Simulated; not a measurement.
HfH₅O₄F: molecular dynamics (part 1 of 3)

- system: HfH₅O₄F
- method: RKS PBE0-D4/def2-SVP

It belongs to a series of runs on one base structure; here: dynamics from the highest image of the converged band.

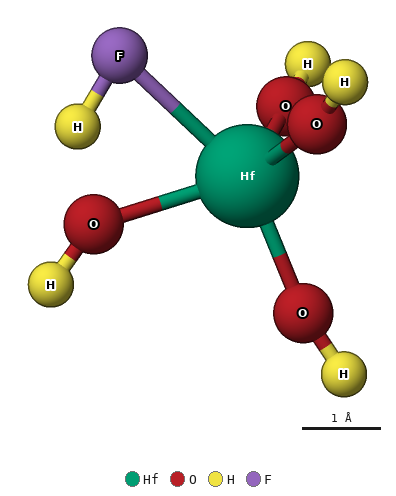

*The structure as given in the input (ball-and-stick view, seen on its broad side). Sticks mark near contacts.*

Bond lengths as drawn: F–H 1.07 Å, F–Hf 2.30 Å, Hf–O 1.92 to 2.09 Å and H–O 0.95 to 0.96 Å.

Input
```yaml
crystal:
  periodic: [false, false, false]
  atoms:
    - { symbol: Hf, position_ang: [-0.04861, 0.00478, 0.120757] }
    - { symbol: O, position_ang: [-0.083203, 0.150497, 2.207486] }
    - { symbol: H, position_ang: [-0.436195, -0.272694, 2.990067] }
    - { symbol: O, position_ang: [1.603066, -0.469506, -0.74835] }
    - { symbol: H, position_ang: [2.449815, -0.463588, -1.187041] }
    - { symbol: O, position_ang: [-1.097307, 1.274233, -0.872232] }
    - { symbol: H, position_ang: [-1.506755, 1.940986, -1.416546] }
    - { symbol: O, position_ang: [-1.080128, -1.622242, 0.03898] }
    - { symbol: H, position_ang: [-1.519084, -2.439068, -0.181855] }
    - { symbol: F, position_ang: [1.053063, 1.738214, 1.156697] }
    - { symbol: H, position_ang: [0.633237, 1.198586, 1.977036] }
basis:
  gaussian: { orbitals: def2-SVP }
hamiltonian:
  xc: pbe0
  dispersion: d4
md:
  timestep: 0.5
  n_steps: 200
  ensemble: nve
  temperature: 300.0
  initial_velocities: maxwell_boltzmann
  seed: 8296
```

Launch command:
```bash
dft run input.yaml --threads 4 --pin off --max-ram 5120MiB --backend cpu --events-out ev --progress --plain --runs-dir out
```

The program's output
```
Engine: dft, aarch64-unknown-linux-gnu
Functional definition: PBE0
  parameter a = 0.25
  parameter kappa = 0.804
  parameter beta = 0.06672455060314922
  exchange = (1 - a)*pbe_x(kappa = kappa, mu = beta*pi^2/3) + a*exact_x
  correlation = pbe_c(beta = beta)
1309 factors; integrals over basis functions are off by at most 4.1e-4 eV
mean field evaluation 1: about -12263.4930 eV, gradient 1.0e2 eV
mean field evaluation 2: about -12223.7456 eV, gradient 1.8e2 eV
mean field evaluation 4: about -12280.3883 eV, gradient 6.6e0 eV
mean field evaluation 8: about -12280.5079 eV, gradient 4.3e-1 eV
mean field evaluation 16: about -12280.5082 eV, gradient 6.7e-5 eV
mean field -12280.50821468 eV, -451.3003528622 hartree, gradient 6.7e-5 eV, S^2 0.000000; 0 other end points of the search recorded, 0 dependent functions left out
the calculation of the forces begins
reference -12280.50827926 eV, -451.3003552353 hartree; 29, 29 occupied and 98, 98 virtual orbitals, 1309 factors
md step     0: t =     0.00 fs  T =   300.0 K  F+E_penalty+E_count = -12280.67449060 eV  E_kin = 0.349002 eV  conserved = -12280.32548860 eV  (27 SCF iters)
these checks for a lower state are left out or cut short: starts, cluster_reference, orbital_swaps, neighbouring_geometries, increment
1309 factors; integrals over basis functions are off by at most 4.1e-4 eV
mean field -12280.50085776 eV, -451.3000825001 hartree, gradient 1.7e-5 eV, S^2 0.000000; 0 other end points of the search recorded, 0 dependent functions left out
the calculation of the forces begins
reference -12280.50092226 eV, -451.3000848705 hartree; 29, 29 occupied and 98, 98 virtual orbitals, 1309 factors
md step     1: t =     0.50 fs  T =   293.7 K  F+E_penalty+E_count = -12280.66686602 eV  E_kin = 0.341630 eV  conserved = -12280.32523639 eV  (31 SCF iters, 3 dispersion substeps)
[... from here on the SCF iterations and repeated set-up lines of each step are left out, up to the last step ...]
md step     2: t =     1.00 fs  T =   277.6 K  F+E_penalty+E_count = -12280.64762647 eV  E_kin = 0.322932 eV  conserved = -12280.32469435 eV  (31 SCF iters, 3 dispersion substeps)
md step     3: t =     1.50 fs  T =   258.7 K  F+E_penalty+E_count = -12280.62512323 eV  E_kin = 0.300975 eV  conserved = -12280.32414794 eV  (31 SCF iters, 3 dispersion substeps)
md step     4: t =     2.00 fs  T =   244.2 K  F+E_penalty+E_count = -12280.60789518 eV  E_kin = 0.284062 eV  conserved = -12280.32383277 eV  (31 SCF iters, 3 dispersion substeps)
md step     5: t =     2.50 fs  T =   238.1 K  F+E_penalty+E_count = -12280.60091300 eV  E_kin = 0.277048 eV  conserved = -12280.32386464 eV  (31 SCF iters, 3 dispersion substeps)
md step     6: t =     3.00 fs  T =   240.2 K  F+E_penalty+E_count = -12280.60368539 eV  E_kin = 0.279462 eV  conserved = -12280.32422378 eV  (31 SCF iters, 3 dispersion substeps)
md step     7: t =     3.50 fs  T =   245.7 K  F+E_penalty+E_count = -12280.61057734 eV  E_kin = 0.285818 eV  conserved = -12280.32475968 eV  (31 SCF iters, 3 dispersion substeps)
md step     8: t =     4.00 fs  T =   247.6 K  F+E_penalty+E_count = -12280.61324536 eV  E_kin = 0.288024 eV  conserved = -12280.32522169 eV  (32 SCF iters, 3 dispersion substeps)
md step     9: t =     4.50 fs  T =   240.1 K  F+E_penalty+E_count = -12280.60462337 eV  E_kin = 0.279284 eV  conserved = -12280.32533976 eV  (32 SCF iters, 3 dispersion substeps)
md step    10: t =     5.00 fs  T =   221.9 K  F+E_penalty+E_count = -12280.58307169 eV  E_kin = 0.258097 eV  conserved = -12280.32497513 eV  (32 SCF iters, 3 dispersion substeps)
md step    11: t =     5.50 fs  T =   197.8 K  F+E_penalty+E_count = -12280.55434021 eV  E_kin = 0.230065 eV  conserved = -12280.32427569 eV  (32 SCF iters, 3 dispersion substeps)
md step    12: t =     6.00 fs  T =   176.6 K  F+E_penalty+E_count = -12280.52913479 eV  E_kin = 0.205467 eV  conserved = -12280.32366742 eV  (31 SCF iters, 3 dispersion substeps)
md step    13: t =     6.50 fs  T =   166.0 K  F+E_penalty+E_count = -12280.51664916 eV  E_kin = 0.193076 eV  conserved = -12280.32357346 eV  (31 SCF iters, 3 dispersion substeps)
md step    14: t =     7.00 fs  T =   167.0 K  F+E_penalty+E_count = -12280.51830018 eV  E_kin = 0.194244 eV  conserved = -12280.32405609 eV  (31 SCF iters, 3 dispersion substeps)
md step    15: t =     7.50 fs  T =   173.7 K  F+E_penalty+E_count = -12280.52681535 eV  E_kin = 0.202057 eV  conserved = -12280.32475813 eV  (31 SCF iters, 3 dispersion substeps)
md step    16: t =     8.00 fs  T =   177.3 K  F+E_penalty+E_count = -12280.53150028 eV  E_kin = 0.206287 eV  conserved = -12280.32521377 eV  (32 SCF iters, 3 dispersion substeps)
md step    17: t =     8.50 fs  T =   172.0 K  F+E_penalty+E_count = -12280.52524284 eV  E_kin = 0.200053 eV  conserved = -12280.32518935 eV  (28 SCF iters, 3 dispersion substeps)
md step    18: t =     9.00 fs  T =   157.7 K  F+E_penalty+E_count = -12280.50821322 eV  E_kin = 0.183447 eV  conserved = -12280.32476633 eV  (32 SCF iters, 3 dispersion substeps)
md step    19: t =     9.50 fs  T =   139.8 K  F+E_penalty+E_count = -12280.48681110 eV  E_kin = 0.162605 eV  conserved = -12280.32420597 eV  (32 SCF iters, 3 dispersion substeps)
md step    20: t =    10.00 fs  T =   125.4 K  F+E_penalty+E_count = -12280.46971208 eV  E_kin = 0.145934 eV  conserved = -12280.32377830 eV  (32 SCF iters, 3 dispersion substeps)
md step    21: t =    10.50 fs  T =   120.3 K  F+E_penalty+E_count = -12280.46361631 eV  E_kin = 0.139958 eV  conserved = -12280.32365860 eV  (31 SCF iters, 3 dispersion substeps)
md step    22: t =    11.00 fs  T =   126.0 K  F+E_penalty+E_count = -12280.47041416 eV  E_kin = 0.146523 eV  conserved = -12280.32389140 eV  (32 SCF iters, 3 dispersion substeps)
md step    23: t =    11.50 fs  T =   139.3 K  F+E_penalty+E_count = -12280.48645003 eV  E_kin = 0.162061 eV  conserved = -12280.32438855 eV  (32 SCF iters, 3 dispersion substeps)
md step    24: t =    12.00 fs  T =   153.9 K  F+E_penalty+E_count = -12280.50395516 eV  E_kin = 0.179009 eV  conserved = -12280.32494575 eV  (32 SCF iters, 3 dispersion substeps)
md step    25: t =    12.50 fs  T =   162.5 K  F+E_penalty+E_count = -12280.51433516 eV  E_kin = 0.189043 eV  conserved = -12280.32529264 eV  (32 SCF iters, 3 dispersion substeps)
md step    26: t =    13.00 fs  T =   160.9 K  F+E_penalty+E_count = -12280.51240837 eV  E_kin = 0.187203 eV  conserved = -12280.32520553 eV  (32 SCF iters, 3 dispersion substeps)
md step    27: t =    13.50 fs  T =   150.5 K  F+E_penalty+E_count = -12280.49975100 eV  E_kin = 0.175080 eV  conserved = -12280.32467129 eV  (32 SCF iters, 3 dispersion substeps)
md step    28: t =    14.00 fs  T =   138.1 K  F+E_penalty+E_count = -12280.48469485 eV  E_kin = 0.160710 eV  conserved = -12280.32398440 eV  (32 SCF iters, 3 dispersion substeps)
md step    29: t =    14.50 fs  T =   132.5 K  F+E_penalty+E_count = -12280.47772245 eV  E_kin = 0.154113 eV  conserved = -12280.32360973 eV  (31 SCF iters, 3 dispersion substeps)
md step    30: t =    15.00 fs  T =   138.1 K  F+E_penalty+E_count = -12280.48449293 eV  E_kin = 0.160665 eV  conserved = -12280.32382749 eV  (31 SCF iters, 3 dispersion substeps)
md step    31: t =    15.50 fs  T =   152.3 K  F+E_penalty+E_count = -12280.50170975 eV  E_kin = 0.177227 eV  conserved = -12280.32448305 eV  (31 SCF iters, 3 dispersion substeps)
md step    32: t =    16.00 fs  T =   167.0 K  F+E_penalty+E_count = -12280.51939929 eV  E_kin = 0.194277 eV  conserved = -12280.32512267 eV  (32 SCF iters, 3 dispersion substeps)
md step    33: t =    16.50 fs  T =   173.9 K  F+E_penalty+E_count = -12280.52766194 eV  E_kin = 0.202297 eV  conserved = -12280.32536464 eV  (32 SCF iters, 3 dispersion substeps)
md step    34: t =    17.00 fs  T =   169.7 K  F+E_penalty+E_count = -12280.52252467 eV  E_kin = 0.197393 eV  conserved = -12280.32513155 eV  (32 SCF iters, 3 dispersion substeps)
md step    35: t =    17.50 fs  T =   157.1 K  F+E_penalty+E_count = -12280.50732651 eV  E_kin = 0.182716 eV  conserved = -12280.32461101 eV  (28 SCF iters, 3 dispersion substeps)
md step    36: t =    18.00 fs  T =   142.6 K  F+E_penalty+E_count = -12280.48999805 eV  E_kin = 0.165915 eV  conserved = -12280.32408324 eV  (32 SCF iters, 3 dispersion substeps)
md step    37: t =    18.50 fs  T =   133.2 K  F+E_penalty+E_count = -12280.47873023 eV  E_kin = 0.154951 eV  conserved = -12280.32377883 eV  (31 SCF iters, 3 dispersion substeps)
md step    38: t =    19.00 fs  T =   132.8 K  F+E_penalty+E_count = -12280.47829600 eV  E_kin = 0.154485 eV  conserved = -12280.32381099 eV  (31 SCF iters, 3 dispersion substeps)
md step    39: t =    19.50 fs  T =   141.0 K  F+E_penalty+E_count = -12280.48819817 eV  E_kin = 0.164037 eV  conserved = -12280.32416121 eV  (32 SCF iters, 3 dispersion substeps)
md step    40: t =    20.00 fs  T =   153.2 K  F+E_penalty+E_count = -12280.50295922 eV  E_kin = 0.178272 eV  conserved = -12280.32468747 eV  (32 SCF iters, 3 dispersion substeps)
md step    41: t =    20.50 fs  T =   162.7 K  F+E_penalty+E_count = -12280.51441942 eV  E_kin = 0.189266 eV  conserved = -12280.32515386 eV  (32 SCF iters, 3 dispersion substeps)
md step    42: t =    21.00 fs  T =   163.5 K  F+E_penalty+E_count = -12280.51549839 eV  E_kin = 0.190196 eV  conserved = -12280.32530268 eV  (32 SCF iters, 3 dispersion substeps)
md step    43: t =    21.50 fs  T =   154.0 K  F+E_penalty+E_count = -12280.50416247 eV  E_kin = 0.179171 eV  conserved = -12280.32499102 eV  (32 SCF iters, 3 dispersion substeps)
md step    44: t =    22.00 fs  T =   138.5 K  F+E_penalty+E_count = -12280.48545740 eV  E_kin = 0.161119 eV  conserved = -12280.32433879 eV  (32 SCF iters, 3 dispersion substeps)
md step    45: t =    22.50 fs  T =   125.3 K  F+E_penalty+E_count = -12280.46948601 eV  E_kin = 0.145749 eV  conserved = -12280.32373668 eV  (32 SCF iters, 3 dispersion substeps)
md step    46: t =    23.00 fs  T =   121.9 K  F+E_penalty+E_count = -12280.46542436 eV  E_kin = 0.141822 eV  conserved = -12280.32360282 eV  (31 SCF iters, 3 dispersion substeps)
md step    47: t =    23.50 fs  T =   130.0 K  F+E_penalty+E_count = -12280.47529774 eV  E_kin = 0.151260 eV  conserved = -12280.32403742 eV  (32 SCF iters, 3 dispersion substeps)
md step    48: t =    24.00 fs  T =   144.2 K  F+E_penalty+E_count = -12280.49251347 eV  E_kin = 0.167786 eV  conserved = -12280.32472764 eV  (32 SCF iters, 3 dispersion substeps)
md step    49: t =    24.50 fs  T =   155.8 K  F+E_penalty+E_count = -12280.50648753 eV  E_kin = 0.181270 eV  conserved = -12280.32521797 eV  (32 SCF iters, 3 dispersion substeps)
md step    50: t =    25.00 fs  T =   158.4 K  F+E_penalty+E_count = -12280.50949857 eV  E_kin = 0.184248 eV  conserved = -12280.32525035 eV  (32 SCF iters, 3 dispersion substeps)
md step    51: t =    25.50 fs  T =   151.2 K  F+E_penalty+E_count = -12280.50074839 eV  E_kin = 0.175872 eV  conserved = -12280.32487617 eV  (32 SCF iters, 3 dispersion substeps)
md step    52: t =    26.00 fs  T =   138.8 K  F+E_penalty+E_count = -12280.48578277 eV  E_kin = 0.161443 eV  conserved = -12280.32433950 eV  (32 SCF iters, 3 dispersion substeps)
md step    53: t =    26.50 fs  T =   128.0 K  F+E_penalty+E_count = -12280.47282952 eV  E_kin = 0.148922 eV  conserved = -12280.32390737 eV  (28 SCF iters, 3 dispersion substeps)
md step    54: t =    27.00 fs  T =   124.5 K  F+E_penalty+E_count = -12280.46861631 eV  E_kin = 0.144857 eV  conserved = -12280.32375942 eV  (32 SCF iters, 3 dispersion substeps)
md step    55: t =    27.50 fs  T =   130.2 K  F+E_penalty+E_count = -12280.47546596 eV  E_kin = 0.151516 eV  conserved = -12280.32395013 eV  (32 SCF iters, 3 dispersion substeps)
md step    56: t =    28.00 fs  T =   142.7 K  F+E_penalty+E_count = -12280.49039504 eV  E_kin = 0.165988 eV  conserved = -12280.32440689 eV  (32 SCF iters, 3 dispersion substeps)
md step    57: t =    28.50 fs  T =   155.9 K  F+E_penalty+E_count = -12280.50628779 eV  E_kin = 0.181341 eV  conserved = -12280.32494690 eV  (32 SCF iters, 3 dispersion substeps)
md step    58: t =    29.00 fs  T =   162.9 K  F+E_penalty+E_count = -12280.51484301 eV  E_kin = 0.189523 eV  conserved = -12280.32531967 eV  (32 SCF iters, 3 dispersion substeps)
md step    59: t =    29.50 fs  T =   159.2 K  F+E_penalty+E_count = -12280.51051854 eV  E_kin = 0.185216 eV  conserved = -12280.32530208 eV  (32 SCF iters, 3 dispersion substeps)
md step    60: t =    30.00 fs  T =   145.3 K  F+E_penalty+E_count = -12280.49390153 eV  E_kin = 0.169058 eV  conserved = -12280.32484345 eV  (32 SCF iters, 3 dispersion substeps)
md step    61: t =    30.50 fs  T =   127.3 K  F+E_penalty+E_count = -12280.47228867 eV  E_kin = 0.148114 eV  conserved = -12280.32417429 eV  (31 SCF iters, 3 dispersion substeps)
md step    62: t =    31.00 fs  T =   113.7 K  F+E_penalty+E_count = -12280.45600955 eV  E_kin = 0.132285 eV  conserved = -12280.32372447 eV  (31 SCF iters, 3 dispersion substeps)
md step    63: t =    31.50 fs  T =   110.1 K  F+E_penalty+E_count = -12280.45193060 eV  E_kin = 0.128117 eV  conserved = -12280.32381331 eV  (31 SCF iters, 3 dispersion substeps)
md step    64: t =    32.00 fs  T =   115.5 K  F+E_penalty+E_count = -12280.45871862 eV  E_kin = 0.134346 eV  conserved = -12280.32437260 eV  (32 SCF iters, 3 dispersion substeps)
md step    65: t =    32.50 fs  T =   122.8 K  F+E_penalty+E_count = -12280.46786164 eV  E_kin = 0.142862 eV  conserved = -12280.32499972 eV  (32 SCF iters, 3 dispersion substeps)
md step    66: t =    33.00 fs  T =   124.1 K  F+E_penalty+E_count = -12280.46966333 eV  E_kin = 0.144372 eV  conserved = -12280.32529141 eV  (32 SCF iters, 3 dispersion substeps)
md step    67: t =    33.50 fs  T =   115.4 K  F+E_penalty+E_count = -12280.45937715 eV  E_kin = 0.134262 eV  conserved = -12280.32511543 eV  (32 SCF iters, 3 dispersion substeps)
md step    68: t =    34.00 fs  T =    98.7 K  F+E_penalty+E_count = -12280.43941407 eV  E_kin = 0.114796 eV  conserved = -12280.32461766 eV  (32 SCF iters, 3 dispersion substeps)
md step    69: t =    34.50 fs  T =    80.1 K  F+E_penalty+E_count = -12280.41728407 eV  E_kin = 0.093217 eV  conserved = -12280.32406674 eV  (32 SCF iters, 3 dispersion substeps)
md step    70: t =    35.00 fs  T =    66.9 K  F+E_penalty+E_count = -12280.40149029 eV  E_kin = 0.077790 eV  conserved = -12280.32370078 eV  (32 SCF iters, 3 dispersion substeps)
md step    71: t =    35.50 fs  T =    63.7 K  F+E_penalty+E_count = -12280.39775053 eV  E_kin = 0.074101 eV  conserved = -12280.32364960 eV  (30 SCF iters, 3 dispersion substeps)
md step    72: t =    36.00 fs  T =    71.3 K  F+E_penalty+E_count = -12280.40687781 eV  E_kin = 0.082961 eV  conserved = -12280.32391665 eV  (32 SCF iters, 3 dispersion substeps)
md step    73: t =    36.50 fs  T =    86.2 K  F+E_penalty+E_count = -12280.42470016 eV  E_kin = 0.100311 eV  conserved = -12280.32438887 eV  (32 SCF iters, 3 dispersion substeps)
md step    74: t =    37.00 fs  T =   102.3 K  F+E_penalty+E_count = -12280.44388596 eV  E_kin = 0.119024 eV  conserved = -12280.32486206 eV  (32 SCF iters, 3 dispersion substeps)
md step    75: t =    37.50 fs  T =   113.6 K  F+E_penalty+E_count = -12280.45720918 eV  E_kin = 0.132111 eV  conserved = -12280.32509827 eV  (32 SCF iters, 3 dispersion substeps)
md step    76: t =    38.00 fs  T =   117.2 K  F+E_penalty+E_count = -12280.46126096 eV  E_kin = 0.136329 eV  conserved = -12280.32493233 eV  (32 SCF iters, 3 dispersion substeps)
md step    77: t =    38.50 fs  T =   115.6 K  F+E_penalty+E_count = -12280.45887584 eV  E_kin = 0.134467 eV  conserved = -12280.32440860 eV  (32 SCF iters, 3 dispersion substeps)
md step    78: t =    39.00 fs  T =   115.6 K  F+E_penalty+E_count = -12280.45826167 eV  E_kin = 0.134427 eV  conserved = -12280.32383466 eV  (32 SCF iters, 3 dispersion substeps)
md step    79: t =    39.50 fs  T =   124.3 K  F+E_penalty+E_count = -12280.46822600 eV  E_kin = 0.144605 eV  conserved = -12280.32362110 eV  (32 SCF iters, 3 dispersion substeps)
md step    80: t =    40.00 fs  T =   144.5 K  F+E_penalty+E_count = -12280.49203302 eV  E_kin = 0.168071 eV  conserved = -12280.32396202 eV  (32 SCF iters, 3 dispersion substeps)
md step    81: t =    40.50 fs  T =   171.9 K  F+E_penalty+E_count = -12280.52457212 eV  E_kin = 0.199920 eV  conserved = -12280.32465195 eV  (32 SCF iters, 3 dispersion substeps)
md step    82: t =    41.00 fs  T =   197.9 K  F+E_penalty+E_count = -12280.55542318 eV  E_kin = 0.230171 eV  conserved = -12280.32525266 eV  (31 SCF iters, 3 dispersion substeps)
md step    83: t =    41.50 fs  T =   214.9 K  F+E_penalty+E_count = -12280.57540910 eV  E_kin = 0.249975 eV  conserved = -12280.32543452 eV  (31 SCF iters, 3 dispersion substeps)
md step    84: t =    42.00 fs  T =   220.5 K  F+E_penalty+E_count = -12280.58166887 eV  E_kin = 0.256508 eV  conserved = -12280.32516118 eV  (31 SCF iters, 3 dispersion substeps)
md step    85: t =    42.50 fs  T =   218.1 K  F+E_penalty+E_count = -12280.57837180 eV  E_kin = 0.253740 eV  conserved = -12280.32463208 eV  (31 SCF iters, 3 dispersion substeps)
md step    86: t =    43.00 fs  T =   214.6 K  F+E_penalty+E_count = -12280.57375160 eV  E_kin = 0.249631 eV  conserved = -12280.32412045 eV  (31 SCF iters, 3 dispersion substeps)
md step    87: t =    43.50 fs  T =   216.6 K  F+E_penalty+E_count = -12280.57584577 eV  E_kin = 0.251999 eV  conserved = -12280.32384705 eV  (31 SCF iters, 3 dispersion substeps)
md step    88: t =    44.00 fs  T =   227.8 K  F+E_penalty+E_count = -12280.58896689 eV  E_kin = 0.265046 eV  conserved = -12280.32392048 eV  (31 SCF iters, 3 dispersion substeps)
md step    89: t =    44.50 fs  T =   247.3 K  F+E_penalty+E_count = -12280.61195534 eV  E_kin = 0.287637 eV  conserved = -12280.32431818 eV  (31 SCF iters, 3 dispersion substeps)
md step    90: t =    45.00 fs  T =   269.6 K  F+E_penalty+E_count = -12280.63856951 eV  E_kin = 0.313681 eV  conserved = -12280.32488874 eV  (31 SCF iters, 3 dispersion substeps)
md step    91: t =    45.50 fs  T =   287.6 K  F+E_penalty+E_count = -12280.65994073 eV  E_kin = 0.334556 eV  conserved = -12280.32538504 eV  (30 SCF iters, 3 dispersion substeps)
md step    92: t =    46.00 fs  T =   294.8 K  F+E_penalty+E_count = -12280.66848092 eV  E_kin = 0.342931 eV  conserved = -12280.32555013 eV  (32 SCF iters, 3 dispersion substeps)
md step    93: t =    46.50 fs  T =   289.3 K  F+E_penalty+E_count = -12280.66182144 eV  E_kin = 0.336566 eV  conserved = -12280.32525547 eV  (31 SCF iters, 3 dispersion substeps)
md step    94: t =    47.00 fs  T =   275.1 K  F+E_penalty+E_count = -12280.64464805 eV  E_kin = 0.320020 eV  conserved = -12280.32462800 eV  (31 SCF iters, 3 dispersion substeps)
md step    95: t =    47.50 fs  T =   260.1 K  F+E_penalty+E_count = -12280.62662740 eV  E_kin = 0.302595 eV  conserved = -12280.32403290 eV  (31 SCF iters, 3 dispersion substeps)
md step    96: t =    48.00 fs  T =   251.9 K  F+E_penalty+E_count = -12280.61684595 eV  E_kin = 0.293004 eV  conserved = -12280.32384171 eV  (31 SCF iters, 3 dispersion substeps)
md step    97: t =    48.50 fs  T =   252.9 K  F+E_penalty+E_count = -12280.61828657 eV  E_kin = 0.294152 eV  conserved = -12280.32413414 eV  (31 SCF iters, 3 dispersion substeps)
md step    98: t =    49.00 fs  T =   259.6 K  F+E_penalty+E_count = -12280.62664036 eV  E_kin = 0.302004 eV  conserved = -12280.32463680 eV  (31 SCF iters, 3 dispersion substeps)
md step    99: t =    49.50 fs  T =   265.9 K  F+E_penalty+E_count = -12280.63431833 eV  E_kin = 0.309347 eV  conserved = -12280.32497144 eV  (31 SCF iters, 3 dispersion substeps)
md step   100: t =    50.00 fs  T =   267.5 K  F+E_penalty+E_count = -12280.63611544 eV  E_kin = 0.311170 eV  conserved = -12280.32494522 eV  (31 SCF iters, 3 dispersion substeps)
md step   101: t =    50.50 fs  T =   264.4 K  F+E_penalty+E_count = -12280.63225264 eV  E_kin = 0.307623 eV  conserved = -12280.32462963 eV  (31 SCF iters, 3 dispersion substeps)
```

The PBE0-D4/def2-SVP dynamics run behind this (11 atoms in its input) needed 8.5 min (wall time) on 4 threads of Arm Neoverse V1, with a peak memory of 0.32 GiB. The host was shared, so the time is rough. The program was a development build.
